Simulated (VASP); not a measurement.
# Gap of CuI (Marshite), level by level, part 5 of 6

Wanted: bands and gap of CuI (Marshite) from one functional after another. LASPH is on for some levels and off for others; the table marks which. The start is a cell from a database of measured crystal structures.

VASP 6.6.1, plane waves and PAW; the level of theory is named at each step.

So far, least gap on mesh and path (eV): step 2 (bands, level LDA, k 4×4×4) 0.978; step 8 (bands, level HSE06, k 4×4×4) 2.61; step 10 (bands, level PBE-EpsX, k 4×4×4) 2.47; step 11 (bands, level PBE0, k 4×4×4) 3.29; step 12 (bands, level HSE03, k 4×4×4) 2.38.

The database entry behind the starting cell differs from later determinations by our own check (about 0.15 % long (mineral sample)), so it need not match the best structure at ambient conditions.

### 13. Bands with r2SCAN0, k 4×4×4

This step: r2SCAN0; plane waves and PAW (Cu, I) (VASP 6.6.1).

r2SCAN0 replaces a quarter of the r2SCAN exchange by unscreened exact exchange.

Contents of INCAR:

```
SYSTEM = CuI
PREC = Accurate
ENCUT = 400
EDIFF = 1E-06
NELM = 100
ISMEAR = 0
SIGMA = 0.02
LREAL = .FALSE.
ALGO = Normal
LHFCALC = .TRUE.
AEXX = 0.25
METAGGA = R2SCAN
LASPH = .TRUE.
NBANDS = 15
PRECFOCK = Fast
HFRCUT = -1
LORBIT = 11
LWAVE = .FALSE.
LCHARG = .FALSE.
KPAR = 4
```

Contents of POSCAR:

```
CuI
1.0
    0.0000000000      3.0315000000      3.0315000000
    3.0315000000      0.0000000000      3.0315000000
    3.0315000000      3.0315000000      0.0000000000
Cu I
1 1
Direct
    0.2500000000      0.2500000000      0.2500000000
    0.0000000000      0.0000000000      0.0000000000
```

Contents of KPOINTS:

```
Automatic mesh
0
Gamma
4 4 4
0 0 0
```

Contents of KPOINTS_OPT:

```
Line mode
6
Line-mode
Reciprocal
  0.00000000   0.00000000   0.00000000 GAMMA
  0.50000000   0.00000000   0.50000000 X

  0.50000000   0.00000000   0.50000000 X
  0.50000000   0.25000000   0.75000000 W

  0.50000000   0.25000000   0.75000000 W
  0.37500000   0.37500000   0.75000000 K

  0.37500000   0.37500000   0.75000000 K
  0.00000000   0.00000000   0.00000000 GAMMA

  0.00000000   0.00000000   0.00000000 GAMMA
  0.50000000   0.50000000   0.50000000 L

  0.50000000   0.50000000   0.50000000 L
  0.62500000   0.25000000   0.62500000 U

  0.62500000   0.25000000   0.62500000 U
  0.50000000   0.25000000   0.75000000 W

  0.50000000   0.25000000   0.75000000 W
  0.50000000   0.50000000   0.50000000 L

  0.50000000   0.50000000   0.50000000 L
  0.37500000   0.37500000   0.75000000 K

  0.62500000   0.25000000   0.62500000 U
  0.50000000   0.00000000   0.50000000 X
```

PAW data sets: Cu and I (PBE family, release 64).

Launch:

```sh
$ mpirun -np 4 vasp_std
```

Numbers of over 12 decimals in the logs are rounded to 6 here.

Output:

```text
[banner, memory and clock lines left out]
running    4 mpi-ranks, on    1 nodes
[...]
[... a notice as in an earlier step ...]

 LDA part: xc-table for (None), standard interpolation
 found WAVECAR, reading the header
 POSCAR, INCAR and KPOINTS ok, starting setup
[...]
HFRCUT set to (new)   9.477592
 reading WAVECAR
 the WAVECAR file was read successfully
 initial charge from wavefunction
 entering main loop
       N       E                     dE             d eps       ncg     rms          rms(c)
DAV:   1    -0.300320634543E+02   -0.30032E+02   -0.13852E+00   306   0.399E+01    0.350E+00
DAV:   2    -0.299237573462E+02    0.10831E+00   -0.82996E-01   303   0.346E+01    0.336E+00
DAV:   3    -0.299494454507E+02   -0.25688E-01   -0.71968E-02   337   0.309E+00    0.242E+00
DAV:   4    -0.299467866958E+02    0.26588E-02   -0.11547E-02   303   0.429E+00    0.138E+00
[...]
DAV:   8    -0.299469079333E+02    0.46984E-05   -0.88707E-06   365   0.799E-02    0.166E-01
DAV:   9    -0.299469066704E+02    0.12629E-05   -0.30377E-06   289   0.192E-02    0.100E-01
DAV:  10    -0.299469059038E+02    0.76665E-06   -0.54889E-07   183   0.141E-02
   1 F= -.29946906E+02 E0= -.29946906E+02  d E =-.731191E-19
 Start KPOINTS_OPT (optional k-point list driver)
k-point batch [1-8\60]
       N       E                     dE             ncg
DAV:   1     0.842523907620E+03   -0.18563E+04      240
DAV:   2    -0.908121269958E+02   -0.93334E+03      240
DAV:   3    -0.158084335359E+03   -0.67272E+02      331
DAV:   4    -0.160272555913E+03   -0.21882E+01      318
DAV:   5    -0.160352549237E+03   -0.79993E-01      394
DAV:   6    -0.160353470889E+03   -0.92165E-03      353
DAV:   7    -0.160353483431E+03   -0.12542E-04      372
DAV:   8    -0.160353483607E+03   -0.17659E-06      274
[...]
k-point batch [57-60\60]
       N       E                     dE             ncg
DAV:   1     0.249438110662E+04   -0.17604E+04      120
DAV:   2     0.205306987874E+04   -0.44131E+03      120
DAV:   3     0.202306309979E+04   -0.30007E+02      176
DAV:   4     0.202219352349E+04   -0.86958E+00      169
DAV:   5     0.202215837039E+04   -0.35153E-01      201
DAV:   6     0.202215795422E+04   -0.41617E-03      169
DAV:   7     0.202215794859E+04   -0.56285E-05      208
DAV:   8     0.202215794852E+04   -0.78047E-07      144
```

Elapsed: 84 s, on 4 MPI ranks of Intel Xeon 6975P-C (Granite Rapids), shared host; peak memory 0.69 GiB; 5.6 min of CPU time.

Parts of OUTCAR (step 13):

```text
 POSITION                                       TOTAL-FORCE (eV/Angst)
 -----------------------------------------------------------------------------------
      1.51575      1.51575      1.51575         0.000000      0.000000     -0.000000
      0.00000      0.00000      0.00000        -0.000000     -0.000000      0.000000
 -----------------------------------------------------------------------------------
    total drift:                               -0.000149     -0.000097     -0.000114

  FREE ENERGIE OF THE ION-ELECTRON SYSTEM (eV)
  ---------------------------------------------------
  free  energy   TOTEN  =       -29.9469059038 eV

  energy  without entropy=      -29.9469059038  energy(sigma->0) =      -29.94690590

[... 2 parts as in an earlier step ...]

[... 1 further part left out ...]
[key lines of the parts left out:]
E-fermi :   3.0839
```

The electronic bands at the labelled points (eV, zero at the valence-band top; v1 is the highest filled band, c1 the lowest empty one):

```
    point     v4     v3     v2     v1    c1    c2     c3     c4
        Γ  -2.52   0.00   0.00   0.00  3.60  7.32   7.32   7.32
        X  -2.44  -2.31  -1.98  -1.98  4.74  5.20  12.02  12.78
        W  -2.43  -2.40  -2.28  -1.72  6.76  7.18   8.58   8.66
        K  -2.50  -2.34  -2.03  -1.61  5.31  7.03  10.06  10.51
        Γ  -2.52   0.00   0.00   0.00  3.60  7.32   7.32   7.32
        L  -2.49  -2.45  -0.85  -0.85  4.59  7.80   7.80   9.72
        U  -2.50  -2.34  -2.03  -1.61  5.31  7.03  10.06  10.51
        W  -2.43  -2.40  -2.28  -1.72  6.76  7.18   8.58   8.66
        L  -2.49  -2.45  -0.85  -0.85  4.59  7.80   7.80   9.72
        K  -2.50  -2.34  -2.03  -1.61  5.31  7.03  10.06  10.51
jump to U  -2.50  -2.34  -2.03  -1.61  5.31  7.03  10.06  10.51
        X  -2.44  -2.31  -1.98  -1.98  4.74  5.20  12.02  12.78
```

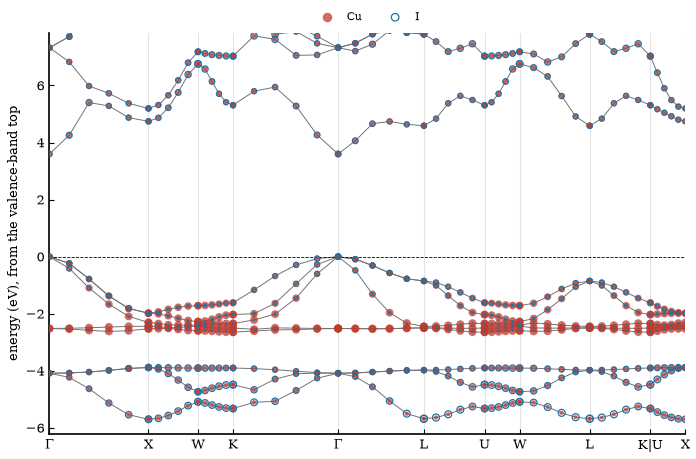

Electronic bands along the path; dots are coloured as in the legend, and their area grows with the weight.

The gap is 3.60 eV, direct at Γ. Against LDA that is +2.62 eV; this run took 10 times the core time, on fewer points of the path.

### 14. Bands with PBE + SOC

This step: PBE, spin-orbit coupling; plane waves and PAW (Cu, I) (VASP 6.6.1).

Spin-orbit coupling needs spinors and the noncollinear program, where each band holds one electron.

Contents of INCAR:

```
SYSTEM = CuI
PREC = Accurate
ENCUT = 400
EDIFF = 1E-06
NELM = 100
ISMEAR = 0
SIGMA = 0.02
LREAL = .FALSE.
ALGO = Normal
GGA = PE
LNONCOLLINEAR = .TRUE.
MAGMOM = 0 0 0 0 0 0
NBANDS = 30
GGA_COMPAT = .FALSE.
LASPH = .TRUE.
LSORBIT = .TRUE.
LMAXMIX = 4
LORBIT = 11
LWAVE = .FALSE.
LCHARG = .FALSE.
KPAR = 4
```

POSCAR is that of step 13.

Contents of KPOINTS:

```
Automatic mesh
0
Gamma
6 6 6
0 0 0
```

KPOINTS_OPT: that of step 13 with these lines changed.

```diff
@@ -1,3 +1,3 @@
 Line mode
-6
+16
 Line-mode
```

Launch:

```sh
$ mpirun -np 4 vasp_ncl
```

Output:

```text
[... set-up lines as in an earlier step ...]
 entering main loop
       N       E                     dE             d eps       ncg     rms          rms(c)
DAV:   1     0.124925987808E+03    0.12493E+03   -0.60578E+03  1320   0.105E+03
DAV:   2     0.606065709870E+01   -0.11887E+03   -0.11014E+03  1380   0.256E+02
DAV:   3    -0.535583752075E+01   -0.11416E+02   -0.11126E+02  1678   0.966E+01
DAV:   4    -0.589031653148E+01   -0.53448E+00   -0.53344E+00  1816   0.194E+01
[...]
DAV:  11    -0.569026580824E+01   -0.10468E-03   -0.50945E-04  1926   0.308E-01    0.109E-01
DAV:  12    -0.569026748356E+01   -0.16753E-05   -0.39324E-05  1952   0.158E-01    0.557E-02
DAV:  13    -0.569026721491E+01    0.26865E-06   -0.32540E-06  1968   0.306E-02
   1 F= -.56902672E+01 E0= -.56902672E+01  d E =-.524898E-19  mag=    -0.0000     0.0000     0.0000
 Start KPOINTS_OPT (optional k-point list driver)
k-point batch [1-22\160]
       N       E                     dE             ncg
DAV:   1     0.316456954778E+04   -0.35698E+04     1320
DAV:   2     0.583604395254E+03   -0.25810E+04     1338
DAV:   3     0.323069468242E+03   -0.26053E+03     1680
DAV:   4     0.310685967476E+03   -0.12384E+02     1870
DAV:   5     0.310212272427E+03   -0.47370E+00     1916
DAV:   6     0.310203135535E+03   -0.91369E-02     1806
DAV:   7     0.310202977928E+03   -0.15761E-03     1928
DAV:   8     0.310202974975E+03   -0.29525E-05     1610
DAV:   9     0.310202974872E+03   -0.10291E-06     1156
[...]
k-point batch [155-160\160]
       N       E                     dE             ncg
DAV:   1     0.888578476824E+04   -0.22747E+04      360
DAV:   2     0.820484156587E+04   -0.68094E+03      360
DAV:   3     0.813976891932E+04   -0.65073E+02      464
DAV:   4     0.813692242456E+04   -0.28465E+01      568
DAV:   5     0.813683762664E+04   -0.84798E-01      516
DAV:   6     0.813683619475E+04   -0.14319E-02      496
DAV:   7     0.813683616503E+04   -0.29728E-04      556
DAV:   8     0.813683616443E+04   -0.59193E-06      480
```

The job ended after 36 s (4 MPI ranks; peak memory 1.1 GiB; 2.3 min of CPU time).

Parts of OUTCAR (step 14):

```text
  Total        0.1793822      0.1793822      0.1793822     -0.0000000     -0.0000000      0.0000000
  in kB        5.1580709      5.1580709      5.1580709     -0.0000000     -0.0000000      0.0000000
  external PRESSURE =       5.1580709 kB  Pullay stress =       0.0000000 kB

 POSITION                                       TOTAL-FORCE (eV/Angst)
 -----------------------------------------------------------------------------------
      1.51575      1.51575      1.51575         0.000000      0.000000      0.000000
      0.00000      0.00000      0.00000        -0.000000     -0.000000     -0.000000
 -----------------------------------------------------------------------------------
    total drift:                                0.000001      0.000001      0.000001

  FREE ENERGIE OF THE ION-ELECTRON SYSTEM (eV)
  ---------------------------------------------------
  free  energy   TOTEN  =        -5.6902672149 eV

  energy  without entropy=       -5.6902672149  energy(sigma->0) =       -5.69026721

 magnetization (x)
# of ion       s       p       d       tot
------------------------------------------
    1       -0.000   0.000  -0.000   0.000
    2       -0.000  -0.000   0.000  -0.000
--------------------------------------------------
tot         -0.000  -0.000  -0.000  -0.000

 magnetization (y)
# of ion       s       p       d       tot
------------------------------------------
    1        0.000   0.000   0.000   0.000
    2       -0.000   0.000   0.000   0.000
--------------------------------------------------
tot          0.000   0.000   0.000   0.000

 magnetization (z)
# of ion       s       p       d       tot
------------------------------------------
    1       -0.000  -0.000   0.000  -0.000
    2        0.000   0.000   0.000   0.000
--------------------------------------------------
tot         -0.000   0.000   0.000   0.000

[... 1 part as in an earlier step ...]

[... 2 further parts left out ...]
[key lines of the parts left out:]
E-fermi :   4.7088
```

LASPH is switched on together with spin-orbit coupling, so the change from the scalar run holds both.

The electronic bands at the labelled points (eV, zero at the valence-band top; v1 is the highest filled band, c1 the lowest empty one):

```
    point     v4     v3     v2     v1    c1    c2    c3    c4
        Γ   0.00   0.00   0.00   0.00  0.98  0.98  4.67  4.67
        X  -1.69  -1.69  -1.56  -1.56  2.56  2.56  2.74  2.74
        W  -1.74  -1.73  -1.44  -1.35  4.10  4.49  4.49  4.55
        K  -1.76  -1.58  -1.42  -1.34  2.93  2.94  4.36  4.55
        Γ   0.00   0.00   0.00   0.00  0.98  0.98  4.67  4.67
        L  -0.91  -0.91  -0.79  -0.79  2.00  2.00  5.24  5.24
        U  -1.76  -1.58  -1.42  -1.34  2.93  2.94  4.36  4.55
        W  -1.74  -1.73  -1.44  -1.35  4.10  4.49  4.49  4.55
        L  -0.91  -0.91  -0.79  -0.79  2.00  2.00  5.24  5.24
        K  -1.76  -1.58  -1.42  -1.34  2.93  2.94  4.36  4.55
jump to U  -1.76  -1.58  -1.42  -1.34  2.93  2.94  4.36  4.55
        X  -1.69  -1.69  -1.56  -1.56  2.56  2.56  2.74  2.74
```

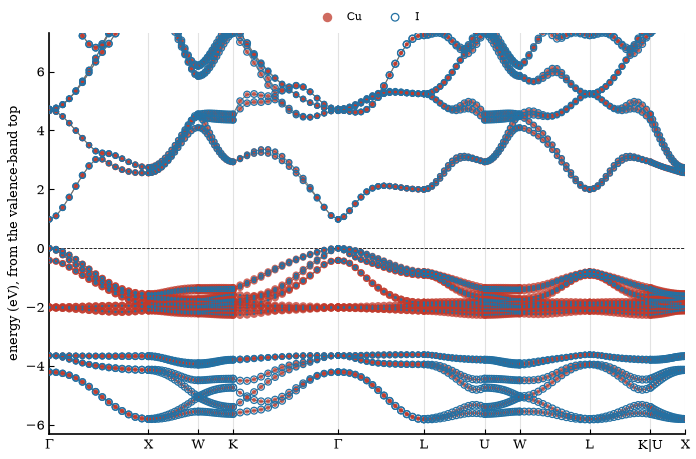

Electronic bands along the path; dots are coloured as in the legend, and their area grows with the weight.

The gap is 0.98 eV, direct at Γ. Against PBE that is -0.15 eV, on another mesh; this run took 4.4 times the core time.

### 15. Starting orbitals for the hybrid with PBE + SOC

Again a semilocal start for the hybrid that follows.

INCAR: that of step 14 with these lines changed.

```diff
@@ -3,3 +3,3 @@
 ENCUT = 400
-EDIFF = 1E-06
+EDIFF = 1E-05
 NELM = 100
@@ -18,3 +18,3 @@
 LORBIT = 11
-LWAVE = .FALSE.
+LWAVE = .TRUE.
 LCHARG = .FALSE.
```

POSCAR is that of step 14.

Contents of KPOINTS:

```
Automatic mesh
0
Gamma
4 4 4
0 0 0
```

Launch:

```sh
$ mpirun -np 4 vasp_ncl
```

Output:

```text
[... set-up lines as in an earlier step ...]
 entering main loop
       N       E                     dE             d eps       ncg     rms          rms(c)
DAV:   1     0.124848078494E+03    0.12485E+03   -0.59722E+03   600   0.104E+03
DAV:   2     0.605335803066E+01   -0.11879E+03   -0.11018E+03   630   0.259E+02
DAV:   3    -0.531862815092E+01   -0.11372E+02   -0.11076E+02   754   0.966E+01
DAV:   4    -0.585761157840E+01   -0.53898E+00   -0.53782E+00   806   0.195E+01
DAV:   5    -0.587362888524E+01   -0.16017E-01   -0.16016E-01   886   0.318E+00    0.618E+00
DAV:   6    -0.579048653822E+01    0.83142E-01   -0.26150E+00   740   0.457E+01    0.395E+00
DAV:   7    -0.565774109339E+01    0.13275E+00   -0.66477E-01   750   0.276E+01    0.231E+00
DAV:   8    -0.566201328135E+01   -0.42722E-02   -0.50067E-02   960   0.368E+00    0.999E-01
DAV:   9    -0.565838005014E+01    0.36332E-02   -0.86790E-03   834   0.278E+00    0.264E-01
DAV:  10    -0.565798179602E+01    0.39825E-03   -0.19670E-03   940   0.107E+00    0.161E-01
DAV:  11    -0.565810694715E+01   -0.12515E-03   -0.49967E-04   826   0.275E-01    0.120E-01
DAV:  12    -0.565810874144E+01   -0.17943E-05   -0.25983E-05   728   0.129E-01
   1 F= -.56581087E+01 E0= -.56581087E+01  d E =-.100669E-22  mag=     0.0000     0.0000     0.0000
 writing wavefunctions
```

It took 6.8 s on 4 MPI ranks; peak memory 0.94 GiB.

From OUTCAR (step 15):

```text
   k-points           NKPTS =     10   k-points in BZ     NKDIM =     10   number of bands    NBANDS=     30

   NELECT =      18.0000    total number of electrons

 E-fermi :   4.7364

 k-point     1 :       0.0000    0.0000    0.0000
  band No.  band energies     occupation
    ...
     14       4.1880      1.00000
     15       4.6022      1.00000
     16       4.6022      1.00000
     17       4.6022      1.00000
     18       4.6022      1.00000
     19       5.5821      0.00000
     20       5.5821      0.00000
     21       9.2619      0.00000
     22       9.2619      0.00000
     23       9.3275      0.00000
    ...

  Total        0.2537389      0.2537389      0.2537389      0.0000000      0.0000000      0.0000000
  in kB        7.2961691      7.2961691      7.2961691      0.0000000      0.0000000      0.0000000
  external PRESSURE =       7.2961691 kB  Pullay stress =       0.0000000 kB

  FREE ENERGIE OF THE ION-ELECTRON SYSTEM (eV)
  ---------------------------------------------------
  free  energy   TOTEN  =        -5.6581087414 eV

  energy  without entropy=       -5.6581087414  energy(sigma->0) =       -5.65810874

 Spin-Orbit-Coupling matrix elements
 Ion:    1  E_soc:     -0.0099852
 Ion:    2  E_soc:     -0.2524922

 magnetization (x)
# of ion       s       p       d       tot
------------------------------------------
    1        0.000  -0.000  -0.000   0.000
    2        0.000   0.000  -0.000   0.000
--------------------------------------------------
tot          0.000   0.000  -0.000   0.000

 magnetization (y)
# of ion       s       p       d       tot
------------------------------------------
    1        0.000   0.000   0.000   0.000
    2        0.000   0.000   0.000   0.000
--------------------------------------------------
tot          0.000   0.000   0.000   0.000

 magnetization (z)
# of ion       s       p       d       tot
------------------------------------------
    1       -0.000  -0.000  -0.000  -0.000
    2       -0.000  -0.000   0.000  -0.000
--------------------------------------------------
tot         -0.000  -0.000  -0.000  -0.000

[... 7 parts as in an earlier step ...]

[... 10 further parts left out ...]
```

Numbers from this step:

```yaml
scf_cycles: 12
irreducible_k_points: 10
free_energy_toten: -5.658 eV
fermi_energy: 4.736 eV
pressure: 0.7296 GPa
gap_on_the_k_mesh: 0.9799 eV
least_direct_gap_on_the_k_mesh: 0.9799 eV
```

On-site spin-orbit energy by atom:

```
atom  on-site spin-orbit energy (eV)
 Cu1                          -0.010
  I2                          -0.252
```

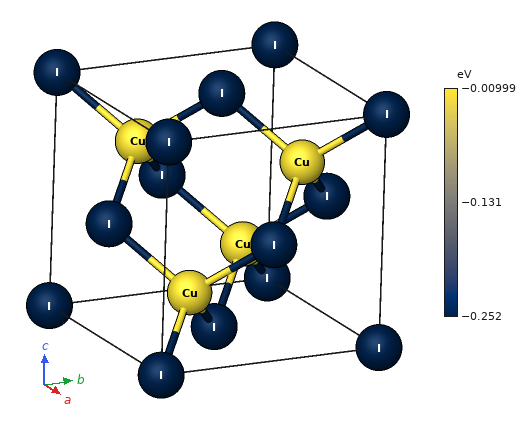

Atoms coloured by on-site spin-orbit energy. Bonds to atoms that aren't drawn are left out. Some periodic images of atoms are drawn too.

[end of part 5 of 6]

[Lines on the potential files, build, host, timing and source positions are cut from VASP's logs without a mark.]

[Logs are printed without paths, hosts, clocks, repeated set-up lines and the standing remarks that a program may print on its own settings, such as how far it seeks lower states.]

[Hosts, paths, dates, database ids (printed as entryN), source tags and the programs' standing remarks are cut or masked in the printed files.]

[A measured line is paired with the nearest computed mode of its activity, which favours agreement.]

[In band tables of VASP the shares of atoms and orbitals are scaled to a sum of 1 inside the atoms' spheres.]
